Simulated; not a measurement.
# BiB (model cell, started as CsCl type): following an unstable mode, part 2 of 3

Which phase does BiB (model cell, started as CsCl type) fall into along its unstable mode, and how much energy does it gain?

DFT r2SCAN, scalar-relativistic, plane waves, PAW.

So far, highest frequency on the path or at a solved wavevector (cm⁻¹): step 2 (response at finite wavevector) 244. Also lowest frequency on the path (cm⁻¹): step 2 -266.

The structure was built from a prototype and need not be the compound's stable phase.

### Step 4. The mode frozen in, largest atomic shift 0.6 Å

The atoms are moved along the unstable eigenvector, the largest shift by 0.6 Å, with the cell fixed.

Input file input.yaml:

```yaml
crystal:
  lattice:
    - [-3.3489211864, 0.0, 0.0]
    - [0.0, -3.3489211864, -3.3489211864]
    - [0.0, -3.3489211864, 3.3489211864]
  atoms:
    - { symbol: B, position: [-0.1791621739, 0.0, 0.0] }
    - { symbol: B, position: [0.1791621739, 0.5, 0.5] }
    - { symbol: Bi, position: [0.5, 0.0, 0.5] }
    - { symbol: Bi, position: [0.5, 0.5, 0.0] }
kpoints:
  mp_grid: { grid: [12, 10, 10] }
hamiltonian:
  xc: r2scan
scf:
  occupations: { method: methfessel_paxton, width: 0.2 }
output:
  forces: true
  stress: true
  eigenvalues: true
```

On the command line:

```console
$ dft run input.yaml --threads 4 --pin off --max-ram 7168MiB --backend cpu --events-out ev --progress --plain --runs-dir out
```

Numbers of over 12 decimals in the logs are rounded to 6 here.

Log:

```text
[...]
Crystal: 4 atoms, lattice volume = 75.118 Å³
Basis set: ecut = 500 eV, 1901 PW (Γ), exchange–correlation on 100×144×144 points (64 copies of the dense FFT grid, shifted against one another)
Bands: 22, of which v1, the nominal top of the filled ones, is band 18 counted from 1 (17 counted from 0)
Symmetry: 16 space group operations
[...]
k-points: 147 of 1200
[...]
--- Band table (eV; the first three rows and the last of 147) ---
  k-point 0: bands = [... 14 lower, 5.9251, 9.7750, 10.5180, 10.5180, 12.8284, 13.5114, 15.9050, 17.2920]
  k-point 1: bands = [... 14 lower, 6.9184, 9.0273, 10.3273, 11.2350, 12.8912, 13.6414, 15.8247, 17.0571]
  k-point 2: bands = [... 14 lower, 8.0577, 8.2329, 9.8258, 12.0413, 13.0657, 14.0682, 15.6350, 16.4422]
  k-point 146: bands = [... 14 lower, 6.5638, 6.5638, 8.1157, 8.1157, 15.0558, 15.0558, 16.6411, 16.6411]
[key lines of the parts left out:]
SCF converged after 6 iterations
Free energy (F): -25128.850837 eV
Fermi energy:    11.686487 eV
P = ⅓ Tr σ = 2.2455 GPa (22.455 kbar)
```

It took 7.9 s on 4 threads of Arm Neoverse V1, shared host; peak memory 0.66 GiB.

This step gave:

```yaml
pressure: 2.245 GPa
energy_from_the_undistorted_cell: -116.7 meV/atom
```

The energy, extrapolated to zero smearing, is -116.73 meV/atom against the undistorted cell.

The run ends at a pressure of 2.25 GPa, with forces up to 0.36 eV/Å.

### Step 5. Energy along the mode, all amplitudes (two of the runs are shown above)

An imaginary frequency means negative curvature, so the energy should fall and then rise again as anharmonic terms take over.

Numbers from this step:

```
depth at the lowest point sampled  : 116.7 meV/atom
largest atomic shift at that point : 0.6 Å
```

The energy from the parent by largest atomic shift:

```csv
largest atomic shift (Å),energy from the parent (meV/atom)
0.000,0
0.040,-0.845
0.080,-3.50
0.140,-10.8
0.220,-25.9
0.320,-50.7
0.450,-84.2
0.600,-117
```

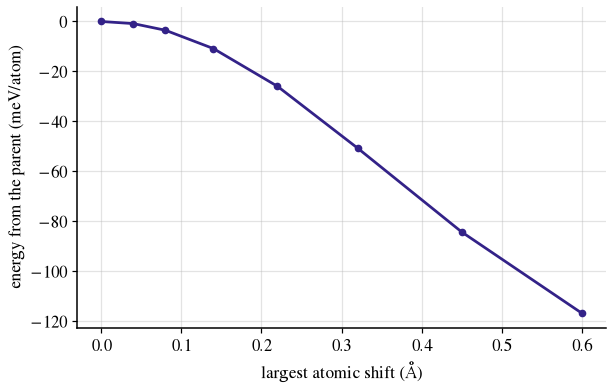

Energy from the parent, plotted against largest atomic shift.

Displacement at unit largest shift by atom:

```csv
atom,x (Å),y (Å),z (Å),size
B1,1.00,0.00,0.00,1.00
B2,-1.00,0.00,0.00,1.00
Bi3,0.00,0.00,0.00,0.00
Bi4,0.00,0.00,0.00,0.00
```

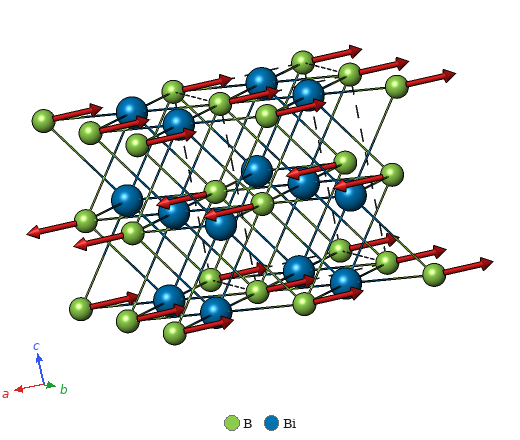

Displacement at unit largest shift as arrows, the longest 1 Å. 2×2×1 cells are drawn. Some periodic images of atoms are drawn too.

The lowest of the steps tried is the last one, at 0.6 Å, 117 meV/atom below the parent; the bottom of the well need not coincide with a step.

### Step 6. Relaxation from the frozen mode

Starting from the lowest point found, all atoms and the cell are let go, so that strain and other modes of the same symmetry can join in.

input.yaml: that of step 4 with these lines changed.

```diff
@@ -20 +20,6 @@
   eigenvalues: true
+relax:
+  adjacent_minimum: "off"
+  f_tol: 0.002
+  max_steps: 120
+  cell: { stress_tol: 0.03 }
```

Log:

```text
[...]
Crystal: 4 atoms, lattice volume = 75.118 Å³
Basis set: ecut = 500 eV, 1901 PW (Γ), exchange–correlation on 100×144×144 points (64 copies of the dense FFT grid, shifted against one another)
Bands: 22, of which v1, the nominal top of the filled ones, is band 18 counted from 1 (17 counted from 0)
Symmetry: 16 space group operations
[...]
k-points: 147 of 1200
[...]
SCF iter   1: F=—  HF=-25128.804121 eV  |F-HF|=—  |Δ(HF+E_count)|=         —  Δρ=4.83e-3  dr2=1.63e-2  dr2_τ=3.77e-2  ethr=1.77e-3  ⟨swp⟩=5.0  Hψ=14239  notcnv=0
[...]
SCF iter   6: F=-25128.850837 eV  HF=-25128.850837 eV  |F-HF|=9.22e-9  |Δ(HF+E_count)|=   1.27e-6  S|Δr|=    0.00e0  Δρ=6.48e-6  dr2=3.31e-8  dr2_τ=1.10e-9  ethr=2.78e-10  ⟨swp⟩=5.3  Hψ=19007  notcnv=0
SCF 1 converged in 6 iterations: F = -25128.850837 eV  dr2 = 3.31e-8
[...]
relax step   1: F+E_penalty+E_count = -25128.85083657 eV  Δ(F+E_penalty+E_count) = +0.000e0 eV  max|allowed force component| = 3.603e-1 eV/Å  Δτ_max = 0.0000 Å  P = +2.245 GPa  Ω = 75.118 Å³  (6 SCF iters, dr2 threshold 1.00e-7 eV, accepted)
Crystal: 4 atoms, lattice volume = 80.886 Å³
Basis set: ecut = 500 eV, 2029 PW (Γ), exchange–correlation on 100×144×144 points (64 copies of the dense FFT grid, shifted against one another)
[...]
SCF iter   7: F=-25128.998557 eV  HF=-25128.998557 eV  |F-HF|=6.93e-8  |Δ(HF+E_count)|=   1.11e-6  S|Δr|=    0.00e0  Δρ=1.06e-5  dr2=1.12e-7  dr2_τ=3.48e-9  ethr=1.11e-9  ⟨swp⟩=7.0  Hψ=16944  notcnv=0
SCF 2 converged in 7 iterations: F = -25128.998557 eV  dr2 = 1.12e-7
[...]
relax step   2: F+E_penalty+E_count = -25128.99855688 eV  Δ(F+E_penalty+E_count) = -1.477e-1 eV  max|allowed force component| = 2.934e-1 eV/Å  Δτ_max = 0.1940 Å  P = -1.995 GPa  Ω = 80.886 Å³  energy of the carried Pulay correction = -8.605e-4 eV  (7 SCF iters, dr2 threshold 4.00e-7 eV, accepted)
Crystal: 4 atoms, lattice volume = 80.265 Å³
Basis set: ecut = 500 eV, 2023 PW (Γ), exchange–correlation on 100×144×144 points (64 copies of the dense FFT grid, shifted against one another)
[...]
SCF iter   6: F=-25129.044556 eV  HF=-25129.044556 eV  |F-HF|=1.65e-7  |Δ(HF+E_count)|=   3.74e-7  S|Δr|=    0.00e0  Δρ=1.44e-5  dr2=1.26e-7  dr2_τ=2.37e-9  ethr=1.11e-9  ⟨swp⟩=7.0  Hψ=16966  notcnv=0
SCF 3 converged in 6 iterations: F = -25129.044556 eV  dr2 = 1.26e-7
relax step   3: F+E_penalty+E_count = -25129.04455615 eV  Δ(F+E_penalty+E_count) = -4.600e-2 eV  max|allowed force component| = 2.104e-1 eV/Å  Δτ_max = 0.1121 Å  P = -1.507 GPa  Ω = 80.265 Å³  energy of the carried Pulay correction = -7.710e-4 eV  (6 SCF iters, dr2 threshold 4.00e-7 eV, accepted)
[... from here on, the SCF cycles and remarks between the steps are left out ...]
relax step   4: F+E_penalty+E_count = -25129.07996355 eV  Δ(F+E_penalty+E_count) = -3.541e-2 eV  max|allowed force component| = 1.340e-1 eV/Å  Δτ_max = 0.0915 Å  P = -0.772 GPa  Ω = 80.412 Å³  energy of the carried Pulay correction = -7.923e-4 eV  (6 SCF iters, dr2 threshold 4.00e-7 eV, accepted)
relax step   5: F+E_penalty+E_count = -25129.11283689 eV  Δ(F+E_penalty+E_count) = -3.287e-2 eV  max|allowed force component| = 3.940e-2 eV/Å  Δτ_max = 0.1963 Å  P = +0.369 GPa  Ω = 80.692 Å³  energy of the carried Pulay correction = -8.326e-4 eV  (7 SCF iters, dr2 threshold 4.00e-7 eV, accepted)
relax step   6: F+E_penalty+E_count = -25129.12067516 eV  Δ(F+E_penalty+E_count) = -7.838e-3 eV  max|allowed force component| = 3.048e-2 eV/Å  Δτ_max = 0.2000 Å  P = -0.148 GPa  Ω = 81.963 Å³  energy of the carried Pulay correction = -1.014e-3 eV  (6 SCF iters, dr2 threshold 4.00e-7 eV, accepted)
relax step   7: F+E_penalty+E_count = -25129.12340867 eV  Δ(F+E_penalty+E_count) = -2.734e-3 eV  max|allowed force component| = 8.285e-3 eV/Å  Δτ_max = 0.0401 Å  P = +0.095 GPa  Ω = 81.314 Å³  energy of the carried Pulay correction = -9.219e-4 eV  (5 SCF iters, dr2 threshold 4.00e-7 eV, accepted)
relax step   8: F+E_penalty+E_count = -25129.12350986 eV  Δ(F+E_penalty+E_count) = -1.012e-4 eV  max|allowed force component| = 1.032e-3 eV/Å  Δτ_max = 0.0141 Å  P = +0.017 GPa  Ω = 81.329 Å³  energy of the carried Pulay correction = -9.240e-4 eV  (5 SCF iters, dr2 threshold 6.33e-8 eV, accepted)
relax step   9: F+E_penalty+E_count = -25129.12351034 eV  Δ(F+E_penalty+E_count) = -4.771e-7 eV  max|allowed force component| = 3.969e-6 eV/Å  Δτ_max = 0.0027 Å  P = +0.003 GPa  Ω = 81.356 Å³  energy of the carried Pulay correction = -9.279e-4 eV  (7 SCF iters, accepted)
relax step  10: F+E_penalty+E_count = -25129.12546081 eV  Δ(F+E_penalty+E_count) = -1.950e-3 eV  max|allowed force component| = 5.933e-5 eV/Å  Δτ_max = 0.0000 Å  P = +0.024 GPa  Ω = 81.356 Å³  stress off target by 3.40e-2 GPa  SCF on the basis re-selected at this cell (its energy is not comparable with the rows above)  (7 SCF iters)
relax step  11: F+E_penalty+E_count = -25129.12545990 eV  Δ(F+E_penalty+E_count) = +9.159e-7 eV  max|allowed force component| = 6.338e-5 eV/Å  Δτ_max = 0.0018 Å  P = +0.001 GPa  Ω = 81.382 Å³  energy of the carried Pulay correction = -4.429e-6 eV  (5 SCF iters, dr2 threshold 2.89e-9 eV, accepted)
[...]
SCF iter   4: F=-25129.125464 eV  HF=-25129.125464 eV  |F-HF|=1.82e-11  |Δ(HF+E_count)|=  1.35e-10  S|Δr|=    0.00e0  Δρ=6.01e-8  dr2=3.69e-12  dr2_τ=5.24e-14  ethr=1.00e-12  ⟨swp⟩=5.6  Hψ=17890  notcnv=0
SCF 12 converged in 4 iterations: F = -25129.125464 eV  dr2 = 3.69e-12
relax step  12: F+E_penalty+E_count = -25129.12546400 eV  Δ(F+E_penalty+E_count) = -4.100e-6 eV  max|allowed force component| = 5.769e-5 eV/Å  Δτ_max = 0.0000 Å  P = +0.001 GPa  Ω = 81.382 Å³  stress off target by 1.03e-3 GPa  SCF on the basis re-selected at this cell (its energy is not comparable with the rows above)  (4 SCF iters)
[...]
SCF converged after 4 iterations
[...]
Free energy (F): -25129.125464 eV
[...]
Internal energy: -25129.130926 eV  (E = F + TS)
E sigma→0 (E₀):  -25129.126829 eV
Entropy (-TS):   0.005462 eV (1.365 meV/atom)
Fermi energy:    10.406568 eV
[...]
--- Forces (eV/Å), atoms counted from 1 ---
  atom   1  B     -0.00005769     0.00000000    -0.00000000
  atom   2  B      0.00005769    -0.00000000     0.00000000
  atom   3  Bi     0.00000000    -0.00000000    -0.00000000
  atom   4  Bi     0.00000000     0.00000000     0.00000000
  max |Σ_I F_I| component: 4.55e-18 eV/Å
--- Stress (GPa, compression-positive) ---
        0.000777      -0.000000      -0.000000
       -0.000000       0.001025      -0.000000
       -0.000000      -0.000000       0.001025
  P = ⅓ Tr σ = 0.0009 GPa (0.009 kbar)
--- Band table (eV; the first three rows and the last of 147) ---
  k-point 0: bands = [... 14 lower, 4.5300, 8.0641, 8.2848, 8.2848, 11.9084, 13.5876, 16.0411, 16.8605]
  k-point 1: bands = [... 14 lower, 5.4552, 7.0709, 8.1374, 9.3890, 11.9661, 13.5884, 16.1877, 16.6847]
  k-point 2: bands = [... 14 lower, 6.0986, 6.6777, 7.7433, 10.6820, 12.1354, 13.5681, 16.0853, 16.5592]
  k-point 146: bands = [... 14 lower, 6.3544, 6.3544, 8.5783, 8.5783, 12.6089, 12.6089, 14.3083, 14.3083]
--- Relaxed structure (10 steps of the walk, 10 accepted, 2 SCFs on fresh bases) ---
  F+E_penalty+E_count = -25129.12546400 eV   max|allowed force component| = 5.769e-5 eV/Å   (the final SCF, on the basis selected at the relaxed cell)
  cell:  # Å, volume = 81.3820 Å³
    - [-3.204271, 0, 0]
    - [0, -3.563563, -3.563563]
    - [0, -3.563563, 3.563563]
  atoms:
    - { symbol: B, position: [-0.401406, 0, 0] }
    - { symbol: B, position: [0.401406, 0.5, 0.5] }
    - { symbol: Bi, position: [0.500000, 0.0, 0.5] }
    - { symbol: Bi, position: [0.500000, 0.5, 0.0] }
```

Run time: 1.7 min. Hardware: 4 threads; peak memory 0.75 GiB.

The steps of the relaxation:

```csv
step,energy less that of the first step (eV),largest force component (eV/Å),pressure (GPa),volume (Å³)
1,0.0000,0.3603,2.25,75.12
2,-0.1477,0.2934,-2.00,80.89
3,-0.1937,0.2104,-1.51,80.27
4,-0.2291,0.1340,-0.77,80.41
5,-0.2620,0.0394,0.37,80.69
6,-0.2698,0.0305,-0.15,81.96
7,-0.2726,0.0083,0.09,81.31
8,-0.2727,0.0010,0.02,81.33
9,-0.2727,0.0000,0.00,81.36
10*,-0.2746,0.0001,0.02,81.36
11,-0.2746,0.0001,0.00,81.38
12*,-0.2746,0.0001,0.00,81.38
```

Relaxation steps marked * repeat the geometry before them on a plane-wave basis chosen anew for their cell, so energy and pressure can jump there.

The run keeps the 16 symmetry operations that it works with, so distortions that break them were not tested.

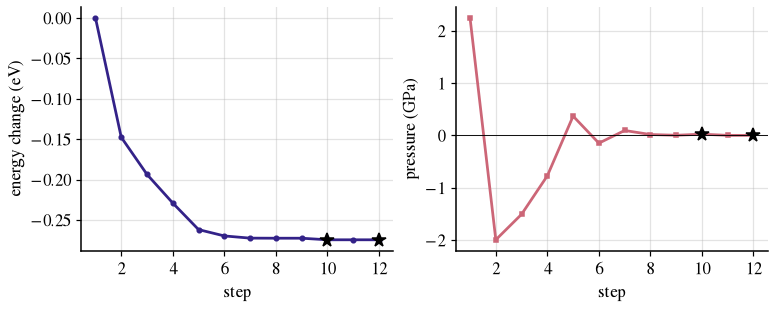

Energy and pressure along the relaxation. Stars mark steps on a basis chosen anew.

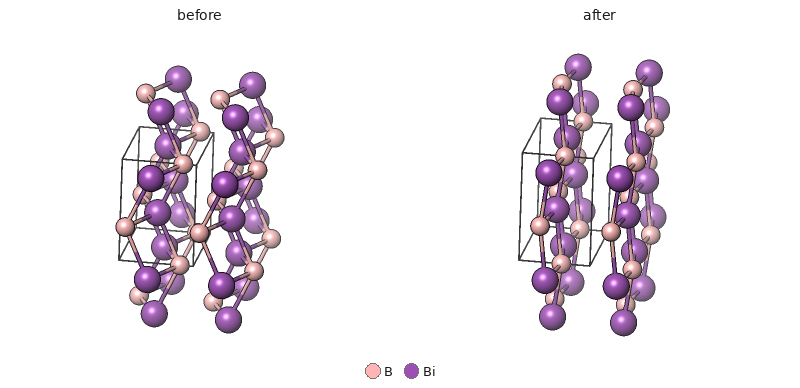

Before and after, at one scale.

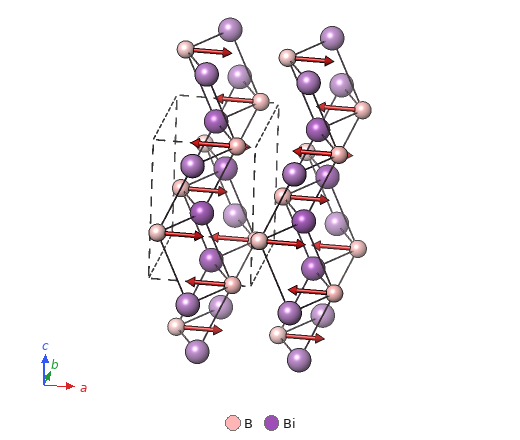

Displacements in the relaxation, exaggerated, measured against the changing cell; the longest in the cell stands for 0.71 Å. 2×1×1 cells are drawn. Some periodic images of atoms are drawn too.

```csv
cell as run,before,after,change
a (Å),3.349,3.204,-4.3 %
b (Å),4.736,5.040,+6.4 %
c (Å),4.736,5.040,+6.4 %
volume (Å³/atom),18.78,20.35,+8.3 %
```

The atoms that moved most (Å, as changes of fractional coordinates times the final cell):

```csv
atom,dx,dy,dz,length
B1,0.712,0.000,0.000,0.712
B2,-0.712,0.000,0.000,0.712
```

Final coordinates:

```cif
data_structure
_symmetry_space_group_name_H-M 'P 1'
_symmetry_Int_Tables_number 1
_cell_length_a 3.2043
_cell_length_b 5.0396
_cell_length_c 5.0396
_cell_angle_alpha 90.000
_cell_angle_beta 90.000
_cell_angle_gamma 90.000
_cell_volume 81.38
loop_
_atom_site_label
_atom_site_type_symbol
_atom_site_fract_x
_atom_site_fract_y
_atom_site_fract_z
_atom_site_occupancy
B1 B 0.59859 0.00000 0.00000 1
B2 B 0.40141 0.50000 0.50000 1
Bi3 Bi 0.50000 0.00000 0.50000 1
Bi4 Bi 0.50000 0.50000 0.00000 1
```

Numbers from this step:

- pressure: 9.42e-4 GPa
- volume per atom: 20.35 Å³

The distorted start has space group P4/nmm; the relaxation ends in P4/nmm.

### Step 7. The new phase in its own primitive cell

The relaxed structure is symmetrised, reduced to its primitive cell and relaxed tightly, as its phonons need.

input.yaml, the sections that differ from step 6:

```yaml
crystal:
  lattice:
    - [5.0396396139, 0.0, 0.0]
    - [0.0, 5.0396396139, 0.0]
    - [0.0, 0.0, 3.2042713207]
  atoms:
    - { symbol: B, position: [0.0, 0.5, 0.5985937905] }
    - { symbol: B, position: [0.5, 0.0, 0.4014062095] }
    - { symbol: Bi, position: [0.0, 0.0, 0.5] }
    - { symbol: Bi, position: [0.5, 0.5, 0.5] }
kpoints:
  mp_grid: { grid: [8, 8, 14] }
relax:
  adjacent_minimum: "off"
  f_tol: 0.001
  max_steps: 60
  cell: { stress_tol: 0.01 }
# hamiltonian, scf, output: as in step 6
```

Log:

```text
[...]
Crystal: 4 atoms, lattice volume = 81.382 Å³
Basis set: ecut = 500 eV, 2047 PW (Γ), exchange–correlation on 160×160×96 points (64 copies of the dense FFT grid, shifted against one another)
Bands: 22, of which v1, the nominal top of the filled ones, is band 18 counted from 1 (17 counted from 0)
Symmetry: 16 space group operations
[...]
k-points: 120 of 896
[...]
--- Relaxed structure (5 steps of the walk, 5 accepted, 1 SCFs on fresh bases) ---
[...]
cell:  # Å, volume = 81.1038 Å³
    - [5.061611, 0, 0.0]
    - [0, 5.061611, 0.0]
    - [0.0, 0.0, 3.165658]
  atoms:
    - { symbol: B, position: [0, 0.5, 0.601085] }
    - { symbol: B, position: [0.5, 0, 0.398915] }
    - { symbol: Bi, position: [0, 0.0, 0.5] }
    - { symbol: Bi, position: [0.5, 0.5, 0.5] }
[key lines of the parts left out:]
SCF converged after 6 iterations
Free energy (F): -25129.097241 eV
Fermi energy:    10.408329 eV
P = ⅓ Tr σ = -0.0019 GPa (-0.019 kbar)
```

Wall time 43 s (4 threads); peak memory 0.73 GiB.

Relaxation path:

```csv
step,energy less that of the first step (eV),largest force component (eV/Å),pressure (GPa),volume (Å³)
1,0.0000,0.0157,0.17,81.38
2,-0.0030,0.0040,0.21,80.68
3,-0.0036,0.0026,-0.23,81.42
4,-0.0038,0.0019,0.05,81.06
5,-0.0038,0.0000,0.00,81.10
6*,-0.0038,0.0000,0.00,81.10
```

Relaxation steps marked * repeat the geometry before them on a plane-wave basis chosen anew for their cell, so energy and pressure can jump there.

Forces are held to the 16 operations that the run works with; a distortion that breaks them can't arise in this run.

```csv
"conventional cell, symmetrised",before,after,change
a (Å),5.040,5.062,+0.4 %
b (Å),5.040,5.062,+0.4 %
c (Å),3.204,3.166,-1.2 %
volume (Å³/atom),20.35,20.28,-0.3 %
```

The relaxed structure:

```xyz
4
Lattice="5.0616 0.0000 0.0000 0.0000 5.0616 0.0000 0.0000 0.0000 3.1657" Properties=species:S:1:pos:R:3 pbc="T T T"
B     0.0000    2.5308    1.9028
B     2.5308    0.0000    1.2628
Bi    0.0000    0.0000    1.5828
Bi    2.5308    2.5308    1.5828
```

This step gave:

| Property | Result |
| --- | --- |
| pressure | -0.001940 GPa |
| volume per atom | 20.28 Å³ |

The largest force component left is 0.028 meV/Å and the pressure is -0.002 GPa, within the tolerances set. The cell now holds 20.28 Å³/atom.

(Continued in part 3 of 3.)

[Logs are printed without paths, hosts, clocks, repeated set-up lines and the standing remarks that a program may print on its own settings, such as how far it seeks lower states.]

[Hosts, paths, dates, database ids (printed as entryN), source tags and the programs' standing remarks are cut or masked in the printed files.]
